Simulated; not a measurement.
## Is TlBMo3 (Mo3TlB antiperovskite) a stable metal?

Question: is the lattice of TlBMo3 (Mo3TlB antiperovskite) stable, and if so, what are its coupling constant and resistivity?

Program: an electronic-structure code. Level of theory: DFT PBEsol, scalar-relativistic, plane waves, PAW. Results are calculated unless marked as measured.

The structure was built from a prototype and need not be the compound's stable phase.

## Step 1: Set-up

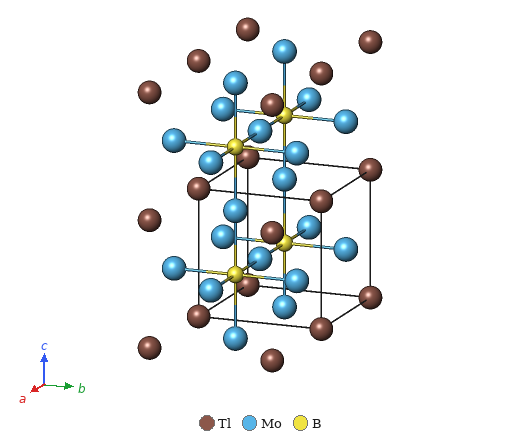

The starting structure, seen slightly off an axis (thallium brown, molybdenum blue, boron yellow). 2×1×2 cells are drawn. Some periodic images of atoms are drawn too.

As a file:

```cif
data_structure
_symmetry_space_group_name_H-M 'Pm-3m'
_symmetry_Int_Tables_number 221
_cell_length_a 4.3010
_cell_length_b 4.3010
_cell_length_c 4.3010
_cell_angle_alpha 90.000
_cell_angle_beta 90.000
_cell_angle_gamma 90.000
_cell_volume 79.56
loop_
_atom_site_label
_atom_site_type_symbol
_atom_site_symmetry_multiplicity
_atom_site_Wyckoff_symbol
_atom_site_fract_x
_atom_site_fract_y
_atom_site_fract_z
_atom_site_occupancy
Tl1 Tl 1 a 0.00000 0.00000 0.00000 1
Mo1 Mo 3 c 0.50000 0.50000 0.00000 1
B1 B 1 b 0.50000 0.50000 0.50000 1
```

## Step 2: Rough relaxation

The start is far from rest, so a relaxation with loose thresholds does the first part.

input.yaml reads:

```yaml
crystal:
  lattice:
    - [4.30102, 0.0, 0.0]
    - [0.0, 4.30102, 0.0]
    - [0.0, 0.0, 4.30102]
  atoms:
    - { symbol: Tl, position: [0.0, 0.0, 0.0] }
    - { symbol: Mo, position: [0.5, 0.5, 0.0] }
    - { symbol: Mo, position: [0.5, 0.0, 0.5] }
    - { symbol: Mo, position: [0.0, 0.5, 0.5] }
    - { symbol: B, position: [0.5, 0.5, 0.5] }
kpoints:
  mp_grid: { grid: [6, 6, 6] }
hamiltonian:
  xc: pbesol
scf:
  occupations: { method: gaussian, width: 0.1 }
output:
  forces: true
  stress: true
  eigenvalues: true
relax:
  adjacent_minimum: "off"
  f_tol: 0.05
  max_steps: 80
  cell: { stress_tol: 0.5 }
```

Command:

```sh
dft run input.yaml --threads 4 --pin off --max-ram 16384MiB --backend cpu --events-out ev --progress --plain --runs-dir out
```

Numbers of over 12 decimals in the logs are rounded to 6 here.

Output:

```text
The last accepted step is kept in <dir> (removed where the run ends without a failure and the disk answers)
Engine: dft, aarch64-unknown-linux-gnu
Pseudopotentials: kind: paw
Pseudopotential: Tl, paw, valence charge 13, recommended cutoff 420 eV (normal), Tl.paw
Pseudopotential: Mo, paw, valence charge 14, recommended cutoff 420 eV (normal), Mo.paw
Pseudopotential: B, paw, valence charge 3, recommended cutoff 420 eV (normal), B.paw
Functional definition: PBEsol
  exchange = pbesol_x
  correlation = pbesol_c
Crystal: 5 atoms, lattice volume = 79.564 Å³
Basis set: ecut = 420 eV, 1551 PW (Γ), exchange–correlation on 60×60×60 points (8 copies of the dense FFT grid, shifted against one another)
Bands: 35, of which v1, the nominal top of the filled ones, is band 29 counted from 1 (28 counted from 0)
Symmetry: 48 space group operations
Space group: Pm-3m (ITA 221), of the structure as read, at distance tolerance 4.3e-5 Å
k-points: 20 of 216
Non-local potential: Tl, projectors of the file, l = 0: 2, l = 1: 2, l = 2: 2, l = 3: 1
Non-local potential: Mo, projectors of the file, l = 0: 3, l = 1: 2, l = 2: 2, l = 3: 1
Non-local potential: B, projectors of the file, l = 0: 2, l = 1: 2, l = 2: 1
PAW form: soft (Blöchl's): semilocal exchange-correlation on the pseudo side does not see the compensation charge
PAW frozen core: Tl, regenerated for the run's functional, and the local potential with it (the file was generated under x = pbe(κ = 0.804, μ = 0.219515), c = pbe(β = 0.066725))
PAW frozen core: Mo, regenerated for the run's functional, and the local potential with it (the file was generated under x = pbe(κ = 0.804, μ = 0.219515), c = pbe(β = 0.066725))
PAW frozen core: B, regenerated for the run's functional, and the local potential with it (the file was generated under x = pbe(κ = 0.804, μ = 0.219515), c = pbe(β = 0.066725))
PAW one-centre angular grid: Tl, 590 points (default); XC on 64 Gauss nodes
PAW one-centre angular grid: Mo, 590 points (default); XC on 64 Gauss nodes
PAW one-centre angular grid: B, 110 points (default); XC on 64 Gauss nodes
Initial density: superposition of atomic densities (neutral atoms: chi_scale 0, normalization atom), corrected by the library's trained network
Initial wavefunctions: pseudopotential atomic-orbital guess
Functional: x = pbesol(κ = 0.804, μ = 0.123457), c = pbesol(β = 0.046)
SCF iter   1: F=—  HF=-26138.719203 eV  |F-HF|=—  |Δ(HF+E_count)|=         —  Δρ=8.18e-3  dr2=3.21e-2  ethr=1.77e-3  ⟨swp⟩=5.2  Hψ=2502  notcnv=0
preconditioner: auto → Kerker (q_TF=auto, 2.588 Å⁻¹)  [metal: Δε(μ)=0.041 eV  Ē_g=7.031 eV  σ=0.100 eV  W_gap=0.22  n_scr=26 (ndim 8)  ℏωp=24.3 eV  f_vac=0.000  D(μ)=3.56/eV (n_scr^D=26)]
SCF iter   2: F=—  HF=-26138.711162 eV  |F-HF|=—  |Δ(HF+E_count)|=   8.04e-3  Δρ=4.02e-3  dr2=8.51e-3  ethr=5.53e-5  ⟨swp⟩=1.4  Hψ=908  notcnv=0
SCF iter   3: F=—  HF=-26138.708249 eV  |F-HF|=—  |Δ(HF+E_count)|=   2.91e-3  Δρ=4.86e-4  dr2=1.29e-4  ethr=1.47e-5  ⟨swp⟩=2.0  Hψ=950  notcnv=0
SCF iter   4: F=—  HF=-26138.708241 eV  |F-HF|=—  |Δ(HF+E_count)|=   8.10e-6  Δρ=7.59e-5  dr2=6.64e-6  ethr=2.23e-7  ⟨swp⟩=2.4  Hψ=1069  notcnv=0
SCF iter   5: F=—  HF=-26138.708281 eV  |F-HF|=—  |Δ(HF+E_count)|=   4.09e-5  Δρ=2.41e-5  dr2=6.57e-7  ethr=1.15e-8  ⟨swp⟩=2.0  Hψ=935  notcnv=0
SCF iter   6: F=-26138.708281 eV  HF=-26138.708281 eV  |F-HF|=1.21e-8  |Δ(HF+E_count)|=   1.63e-7  Δρ=4.94e-6  dr2=2.29e-8  ethr=1.72e-10  ⟨swp⟩=6.1  Hψ=2483  notcnv=0
SCF 1 converged in 6 iterations: F = -26138.708281 eV  dr2 = 2.29e-8
  greatest PAW one-centre occupation: 0.999 electrons in one spin orbital (limit 2), on the Mo atom at site 3 (counted from 0), in its partial waves of l = 0
relax step   1: F+E_penalty+E_count = -26138.70828126 eV  Δ(F+E_penalty+E_count) = +0.000e0 eV  max|allowed force component| = 3.492e-29 eV/Å  Δτ_max = 0.0000 Å  P = -8.884 GPa  Ω = 79.564 Å³  (6 SCF iters, dr2 threshold 1.00e-7 eV, accepted)
Crystal: 5 atoms, lattice volume = 72.852 Å³
Basis set: ecut = 420 eV, 1365 PW (Γ), exchange–correlation on 60×60×60 points (8 copies of the dense FFT grid, shifted against one another)
Initial density: handed on by an earlier stage of this run
Initial wavefunctions: those handed on with the density
iter 1 solved again at ethr=4.35e-4 eV; its pass at ethr=3.10e-3 eV (dr2=2.52e-1 eV) is discarded
SCF iter   1: F=—  HF=-26138.796501 eV  |F-HF|=—  |Δ(HF+E_count)|=         —  Δρ=1.34e-2  dr2=2.60e-1  ethr=4.35e-4  ⟨swp⟩=1.1  Hψ=3341  notcnv=0
preconditioner: auto → Kerker (q_TF=auto, 2.627 Å⁻¹)  [metal: Δε(μ)=0.053 eV  Ē_g=7.467 eV  σ=0.100 eV  W_gap=0.28  n_scr=26 (ndim 8)  ℏωp=25.4 eV  f_vac=0.000  D(μ)=3.35/eV (n_scr^D=26)]
SCF iter   2: F=—  HF=-26138.747810 eV  |F-HF|=—  |Δ(HF+E_count)|=   4.87e-2  Δρ=6.66e-3  dr2=6.97e-2  ethr=4.35e-4  ⟨swp⟩=2.0  Hψ=859  notcnv=0
SCF iter   3: F=—  HF=-26138.730267 eV  |F-HF|=—  |Δ(HF+E_count)|=   1.75e-2  Δρ=9.64e-4  dr2=1.42e-3  ethr=1.20e-4  ⟨swp⟩=2.0  Hψ=938  notcnv=0
SCF iter   4: F=—  HF=-26138.729876 eV  |F-HF|=—  |Δ(HF+E_count)|=   3.91e-4  Δρ=2.16e-4  dr2=5.07e-5  ethr=2.45e-6  ⟨swp⟩=2.0  Hψ=953  notcnv=0
SCF iter   5: F=—  HF=-26138.729868 eV  |F-HF|=—  |Δ(HF+E_count)|=   7.97e-6  Δρ=3.58e-5  dr2=1.22e-6  ethr=8.75e-8  ⟨swp⟩=2.0  Hψ=949  notcnv=0
SCF iter   6: F=-26138.729868 eV  HF=-26138.729868 eV  |F-HF|=1.59e-8  |Δ(HF+E_count)|=   3.15e-7  Δρ=8.47e-6  dr2=4.04e-8  ethr=8.62e-10  ⟨swp⟩=6.2  Hψ=2805  notcnv=0
SCF 2 converged in 6 iterations: F = -26138.729868 eV  dr2 = 4.04e-8
relax step   2: F+E_penalty+E_count = -26138.72986782 eV  Δ(F+E_penalty+E_count) = -2.159e-2 eV  max|allowed force component| = 1.630e-29 eV/Å  Δτ_max = 0.0000 Å  P = +9.434 GPa  Ω = 72.852 Å³  energy of the carried Pulay correction = +2.687e-3 eV  (6 SCF iters, dr2 threshold 5.00e-7 eV, accepted)
Crystal: 5 atoms, lattice volume = 76.161 Å³
Basis set: ecut = 420 eV, 1503 PW (Γ), exchange–correlation on 60×60×60 points (8 copies of the dense FFT grid, shifted against one another)
iter 1 solved again at ethr=1.29e-4 eV; its pass at ethr=3.10e-3 eV (dr2=7.47e-2 eV) is discarded
SCF iter   1: F=—  HF=-26138.833989 eV  |F-HF|=—  |Δ(HF+E_count)|=         —  Δρ=6.88e-3  dr2=7.53e-2  ethr=1.29e-4  ⟨swp⟩=1.0  Hψ=3238  notcnv=0
preconditioner: auto → Kerker (q_TF=auto, 2.607 Å⁻¹)  [metal: Δε(μ)=0.014 eV  Ē_g=7.248 eV  σ=0.100 eV  W_gap=0.08  n_scr=26 (ndim 8)  ℏωp=24.8 eV  f_vac=0.000  D(μ)=4.04/eV (n_scr^D=32)]
SCF iter   2: F=—  HF=-26138.819933 eV  |F-HF|=—  |Δ(HF+E_count)|=   1.41e-2  Δρ=3.44e-3  dr2=2.06e-2  ethr=1.29e-4  ⟨swp⟩=2.0  Hψ=800  notcnv=0
SCF iter   3: F=—  HF=-26138.814847 eV  |F-HF|=—  |Δ(HF+E_count)|=   5.09e-3  Δρ=4.96e-4  dr2=3.84e-4  ethr=3.55e-5  ⟨swp⟩=2.0  Hψ=926  notcnv=0
SCF iter   4: F=—  HF=-26138.814771 eV  |F-HF|=—  |Δ(HF+E_count)|=   7.58e-5  Δρ=1.12e-4  dr2=1.56e-5  ethr=6.63e-7  ⟨swp⟩=2.1  Hψ=933  notcnv=0
iter 5 did not close the SCF: its close was put off for the readings that it lacked (scf_convergence_deferred on its scf_iter line)
SCF iter   5: F=-26138.814766 eV  HF=-26138.814766 eV  |F-HF|=1.99e-7  |Δ(HF+E_count)|=   4.87e-6  Δρ=1.78e-5  dr2=3.50e-7  ethr=2.68e-8  ⟨swp⟩=2.1  Hψ=966  notcnv=0
SCF iter   6: F=-26138.814766 eV  HF=-26138.814766 eV  |F-HF|=7.71e-10  |Δ(HF+E_count)|=   4.70e-8  Δρ=3.21e-6  dr2=5.81e-9  ethr=6.03e-10  ⟨swp⟩=2.8  Hψ=2557  notcnv=0
SCF 3 converged in 6 iterations: F = -26138.814766 eV  dr2 = 5.81e-9
  greatest PAW one-centre occupation: 0.999 electrons in one spin orbital (limit 2), on the Mo atom at site 1 (counted from 0), in its partial waves of l = 0
relax step   3: F+E_penalty+E_count = -26138.81476637 eV  Δ(F+E_penalty+E_count) = -8.490e-2 eV  max|allowed force component| = 5.364e-30 eV/Å  Δτ_max = 0.0000 Å  P = -0.686 GPa  Ω = 76.161 Å³  energy of the carried Pulay correction = +1.333e-3 eV  (6 SCF iters, dr2 threshold 5.00e-7 eV, accepted)
[...]
relax step   4: F+E_penalty+E_count = -26138.81539630 eV  Δ(F+E_penalty+E_count) = -6.299e-4 eV  max|allowed force component| = 8.914e-30 eV/Å  Δτ_max = 0.0000 Å  P = -0.047 GPa  Ω = 75.927 Å³  energy of the carried Pulay correction = +1.427e-3 eV  (6 SCF iters, dr2 threshold 5.00e-7 eV, accepted)
Initial wavefunctions: pseudopotential atomic-orbital guess (no wavefunctions were taken with the density)
iter 1 solved again at ethr=2.64e-8 eV; its pass at ethr=3.10e-3 eV (dr2=1.53e-5 eV) is discarded
SCF iter   1: F=—  HF=-26138.814023 eV  |F-HF|=—  |Δ(HF+E_count)|=         —  Δρ=8.54e-5  dr2=8.16e-7  ethr=2.64e-8  ⟨swp⟩=3.5  Hψ=4501  notcnv=0
preconditioner: auto → Kerker (q_TF=auto, 2.609 Å⁻¹)  [metal: Δε(μ)=0.015 eV  Ē_g=7.252 eV  σ=0.100 eV  W_gap=0.08  n_scr=26 (ndim 8)  ℏωp=24.8 eV  f_vac=0.000  D(μ)=3.71/eV (n_scr^D=32)]
SCF iter   2: F=—  HF=-26138.814048 eV  |F-HF|=—  |Δ(HF+E_count)|=   2.47e-5  Δρ=4.53e-5  dr2=2.08e-7  ethr=1.41e-9  ⟨swp⟩=2.0  Hψ=816  notcnv=0
iter 3 did not close the SCF: its close was put off for the readings that it lacked (scf_convergence_deferred on its scf_iter line)
SCF iter   3: F=-26138.814048 eV  HF=-26138.814048 eV  |F-HF|=6.51e-10  |Δ(HF+E_count)|=   1.61e-7  Δρ=3.94e-6  dr2=4.10e-9  ethr=3.58e-10  ⟨swp⟩=2.0  Hψ=1074  notcnv=0
iter 4 did not close the SCF: its close was put off for the readings that it lacked (scf_convergence_deferred on its scf_iter line)
SCF iter   4: F=-26138.814048 eV  HF=-26138.814048 eV  |F-HF|=1.13e-10  |Δ(HF+E_count)|=  8.62e-10  Δρ=3.67e-7  dr2=1.33e-10  ethr=7.07e-12  ⟨swp⟩=2.0  Hψ=983  notcnv=0
iter 5 did not close the SCF: its close was put off for the readings that it lacked (scf_convergence_deferred on its scf_iter line)
SCF iter   5: F=-26138.814048 eV  HF=-26138.814048 eV  |F-HF|=7.28e-12  |Δ(HF+E_count)|=  3.64e-11  Δρ=8.22e-8  dr2=7.58e-12  ethr=1.00e-12  ⟨swp⟩=1.4  Hψ=711  notcnv=0
SCF iter   6: F=-26138.814048 eV  HF=-26138.814048 eV  |F-HF|=3.64e-12  |Δ(HF+E_count)|=  3.64e-12  Δρ=1.69e-8  dr2=4.82e-13  ethr=1.00e-12  ⟨swp⟩=1.0  Hψ=1480  notcnv=0
SCF 5 converged in 6 iterations: F = -26138.814048 eV  dr2 = 4.82e-13
relax step   5: F+E_penalty+E_count = -26138.81404835 eV  Δ(F+E_penalty+E_count) = +1.348e-3 eV  max|allowed force component| = 2.104e-29 eV/Å  Δτ_max = 0.0000 Å  P = -0.054 GPa  Ω = 75.927 Å³  stress off target by 5.37e-2 GPa  SCF on the basis re-selected at this cell (its energy is not comparable with the rows above)  (6 SCF iters)
basis re-selected at this cell: Δ(F+E_penalty+E_count) = +1.348e-3 eV, ΔP = -0.007 GPa vs the last step (what re-selecting the basis moved, of the pressure what is left beyond the Pulay correction that the steps carried, after the strain that the cell walked since its last selection, with what the two solves' SCF thresholds leave and, on support functions, any second-order correction that the steps lacked; it is no m [...]
SCF converged after 6 iterations
Free energy (F): -26138.814048 eV
Harris-Foulkes:  -26138.814048 eV  (|F-HF|=3.64e-12)
Internal energy: -26138.795481 eV  (E = F + TS)
E sigma→0 (E₀):  -26138.804765 eV
Entropy (-TS):   -0.018567 eV (-3.713 meV/atom)
Fermi energy:    17.908967 eV
--- Per-component energies (eV) ---
  E_band       = -156.641808
  E_kinetic    = 1713.023187
  E_local      = -3334.420148  (includes V_loc(G=0)·N_el)
  E_nonlocal   = 766.616097
  E_hartree    = 1141.606627
  E_xc         = -807.419076
  E_vxc        = -865.526686  (∫ρ·V_xc dr)
  E_paw        = -19529.708137  (= ΣΔE_a)
  E_vpaw       = -719.547670  (= ΣTr[D̂ρ^β])
  E_aug_tail   = 0.000159  (compensation charges beyond the density's cutoff)
  E_ewald      = -6089.175064
  E_core_change = 0.680874  (= ΣΔE_core)
  E_smearing   = -0.018567  (= −TS)
  E_closure    = 0.000000  (closes the sum)
  Σ components = -26138.814048   (vs F -26138.814048, Δ=0.00e0)
--- Forces (eV/Å), atoms counted from 1 ---
  atom   1  Tl     0.00000000     0.00000000    -0.00000000
  atom   2  Mo    -0.00000000    -0.00000000     0.00000000
  atom   3  Mo    -0.00000000     0.00000000     0.00000000
  atom   4  Mo    -0.00000000     0.00000000     0.00000000
  atom   5  B      0.00000000    -0.00000000    -0.00000000
  max |Σ_I F_I| component: 3.16e-29 eV/Å
--- Stress (GPa, compression-positive) ---
       -0.053719       0.000000      -0.000000
        0.000000      -0.053719      -0.000000
       -0.000000      -0.000000      -0.053719
  P = ⅓ Tr σ = -0.0537 GPa (-0.537 kbar)
--- Band table (eV; the first three rows and the last of 20) ---
  k-point 0: bands = [... 25 lower, 17.0719, 17.0719, 18.4188, 18.4188, 18.4188, 19.0409, 19.0409, 20.6036, ... 2 higher]
  k-point 1: bands = [... 25 lower, 16.5109, 16.5109, 18.0233, 18.2783, 18.4829, 18.4829, 19.0242, 20.2412, ... 2 higher]
  k-point 2: bands = [... 25 lower, 15.7506, 16.1202, 17.2457, 18.0036, 18.2577, 18.2577, 18.8770, 19.4454, ... 2 higher]
  k-point 19: bands = [... 25 lower, 16.6732, 16.6732, 16.6732, 17.3231, 17.3231, 17.3231, 18.9695, 18.9695, ... 2 higher]
--- Relaxed structure (4 steps of the walk, 4 accepted, 1 SCFs on fresh bases) ---
  F+E_penalty+E_count = -26138.81404835 eV   max|allowed force component| = 2.104e-29 eV/Å   (the final SCF, on the basis selected at the relaxed cell)
  cell:  # Å, volume = 75.9269 Å³
    - [4.234465, 0, 0]
    - [0, 4.234465, 0.0]
    - [0, 0.0, 4.234465]
  atoms:
    - { symbol: Tl, position: [0, 0, 0] }
    - { symbol: Mo, position: [0.5, 0.5, 0] }
    - { symbol: Mo, position: [0.5, 0, 0.5] }
    - { symbol: Mo, position: [0, 0.5, 0.5] }
    - { symbol: B, position: [0.5, 0.5, 0.5] }
```

Elapsed: 4.7 s, on 4 threads of Arm Neoverse V1, shared host; peak memory 0.42 GiB.

Step by step:

| step | energy less that of the first step (eV) | largest force component (eV/Å) | pressure (GPa) | volume (Å³) |
| --- | --- | --- | --- | --- |
| 1 | 0.0000 | 0.0000 | -8.88 | 79.56 |
| 2 | -0.0216 | 0.0000 | 9.43 | 72.85 |
| 3 | -0.1065 | 0.0000 | -0.69 | 76.16 |
| 4 | -0.1071 | 0.0000 | -0.05 | 75.93 |
| 5* | -0.1058 | 0.0000 | -0.05 | 75.93 |

Relaxation steps marked * repeat the geometry before them on a plane-wave basis chosen anew for their cell, so energy and pressure can jump there.

The run keeps the 48 symmetry operations that it works with, so distortions that break them were not tested.

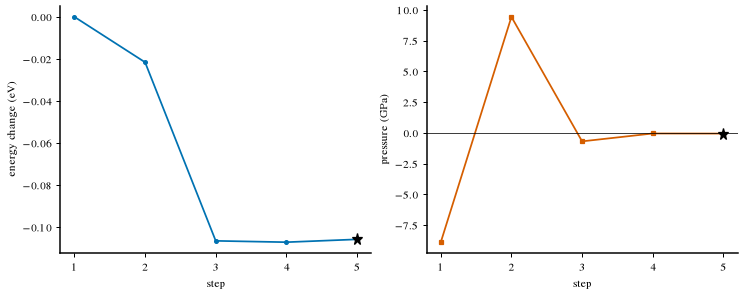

Energy and pressure along the relaxation. Stars mark steps on a basis chosen anew.

| conventional cell, symmetrised | before | after | change |
| --- | --- | --- | --- |
| a (Å) | 4.301 | 4.234 | -1.5 % |
| b (Å) | 4.301 | 4.234 | -1.5 % |
| c (Å) | 4.301 | 4.234 | -1.5 % |
| volume (Å³/atom) | 15.91 | 15.19 | -4.6 % |

Final coordinates:

```cif
data_structure
_symmetry_space_group_name_H-M 'P 1'
_symmetry_Int_Tables_number 1
_cell_length_a 4.2345
_cell_length_b 4.2345
_cell_length_c 4.2345
_cell_angle_alpha 90.000
_cell_angle_beta 90.000
_cell_angle_gamma 90.000
_cell_volume 75.93
loop_
_atom_site_label
_atom_site_type_symbol
_atom_site_fract_x
_atom_site_fract_y
_atom_site_fract_z
_atom_site_occupancy
Tl1 Tl 0.00000 0.00000 0.00000 1
Mo2 Mo 0.50000 0.50000 0.00000 1
Mo3 Mo 0.50000 0.00000 0.50000 1
Mo4 Mo 0.00000 0.50000 0.50000 1
B5 B 0.50000 0.50000 0.50000 1
```

Numbers from this step:

| Item | Value |
| --- | --- |
| pressure | -0.05372 GPa |
| volume per atom | 15.19 Å³ |
| metallic on mesh | yes |
| gap on the k-mesh | 0 eV |

The largest force is now zero by symmetry and the largest stress component 0.054 GPa.

## Step 3: Relaxation

The structure is brought to rest under this functional.

input.yaml, the sections that differ from step 2:

```yaml
crystal:
  lattice:
    - [4.2344649954, 0.0, 0.0]
    - [0.0, 4.2344649954, 0.0]
    - [0.0, 0.0, 4.2344649954]
  atoms:
    - { symbol: Tl, position: [0.0, 0.0, 0.0] }
    - { symbol: Mo, position: [0.5, 0.5, 0.0] }
    - { symbol: Mo, position: [0.5, 0.0, 0.5] }
    - { symbol: Mo, position: [0.0, 0.5, 0.5] }
    - { symbol: B, position: [0.5, 0.5, 0.5] }
relax:
  adjacent_minimum: "off"
  f_tol: 0.005
  max_steps: 80
  cell: { stress_tol: 0.05 }
# kpoints, hamiltonian, scf, output: as in step 2
```

Output:

```text
[the first part of the log is left out]
  E_core_change = 0.680874  (= ΣΔE_core)
  E_smearing   = -0.018565  (= −TS)
  E_closure    = -0.000000  (closes the sum)
  Σ components = -26138.814027   (vs F -26138.814027, Δ=0.00e0)
[...]
--- Stress (GPa, compression-positive) ---
        0.043112       0.000000       0.000000
        0.000000       0.043112      -0.000000
        0.000000      -0.000000       0.043112
  P = ⅓ Tr σ = 0.0431 GPa (0.431 kbar)
--- Band table (eV; the first three rows and the last of 20) ---
[...]
--- Relaxed structure (2 steps of the walk, 2 accepted, 1 SCFs on fresh bases) ---
[...]
cell:  # Å, volume = 75.8919 Å³
    - [4.233814, 0, 0.0]
    - [0, 4.233814, 0]
    - [0.0, 0, 4.233814]
  atoms:
    - { symbol: Tl, position: [0, 0, 0] }
    - { symbol: Mo, position: [0.5, 0.5, 0] }
    - { symbol: Mo, position: [0.5, 0, 0.5] }
    - { symbol: Mo, position: [0, 0.5, 0.5] }
    - { symbol: B, position: [0.5, 0.5, 0.5] }
```

Wall time 2.9 s (4 threads); peak memory 0.42 GiB; 10 s of CPU time.

Little changed from the start: no atom moved by 0.005 Å and no cell edge by 0.1 %.

This step gave:

| Property | Result |
| --- | --- |
| pressure | 0.04311 GPa |
| volume per atom | 15.18 Å³ |

The largest force is now zero by symmetry and the largest stress component 0.043 GPa, small enough for phonons.

(Continued in part 2 of 3.)

[Logs are printed without paths, hosts, clocks, repeated set-up lines and the standing remarks that a program may print on its own settings, such as how far it seeks lower states.]

[Hosts, paths, dates, database ids (printed as entryN), source tags and the programs' standing remarks are cut or masked in the printed files.]
